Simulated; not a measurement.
# The band structure of WSi₂N₄ bilayer

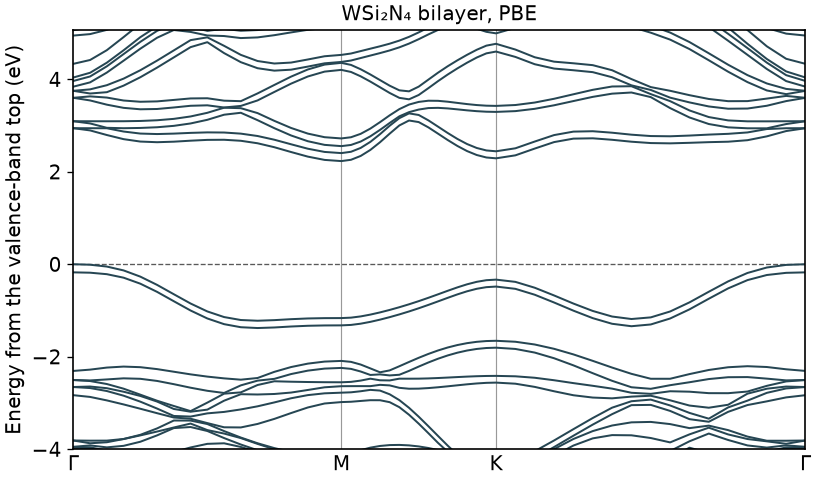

WSi₂N₄ bilayer, with a = 2.889 Å in the plane. The bands below were taken from a PBE calculation by the program (a plane-wave cutoff of 420 eV and 18 × 18 × 1 k-points). Zero is the top of the valence band.

On the lines shown, the highest filled state is at Γ, the lowest empty one at M. The gap between them is 2.23 eV and indirect; the smallest vertical gap is 2.62 eV, at K. The top valence bands (2 of them) reach down to −1.4 eV. PBE as a rule gives too small a gap, so the measured one is probably larger. Spin–orbit coupling is left out.

| point | highest filled (eV) | lowest empty (eV) | difference (eV) |
| --- | --- | --- | --- |
| Γ | 0.00 | 2.94 | 2.94 |
| M | −1.16 | 2.23 | 3.40 |
| K | −0.33 | 2.29 | 2.62 |

Run time: 52 s on 4 threads of Intel Xeon at 2.50GHz (Skylake/Cascade Lake), shared host (SCF, bands and DOS, PBE-D3(BJ), Si2WN4, 14 atoms, k-mesh 18×18×1, cutoff 420 eV).
